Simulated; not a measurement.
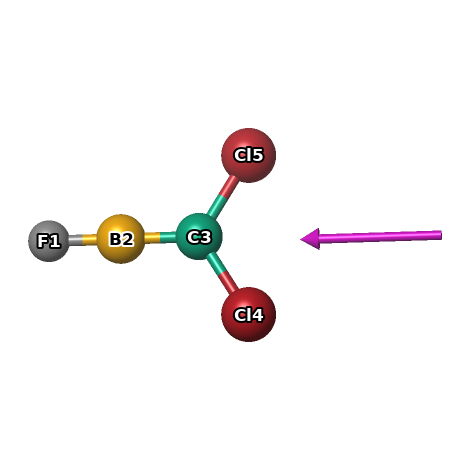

The arrow beside the molecule shows the direction of the dipole moment, from the negative to the positive end (its length means nothing). The computed structure is the end point of a PBE0-D4/def2-TZVP optimisation. No frequency run is at hand to confirm it as a minimum. Properties computed with RKS PBE0-D4/def2-TZVP.

**Estimate the dipole moment.**

1.82 D; it points from the side of Cl4, Cl5 to the side of F1 (the outermost atoms at the two ends).

The PBE0-D4/def2-TZVP run behind this (5 atoms in its input) took 12 s on 2 threads of Intel Xeon 6975P-C. The host was shared, so the time is rough. The program was a development build.
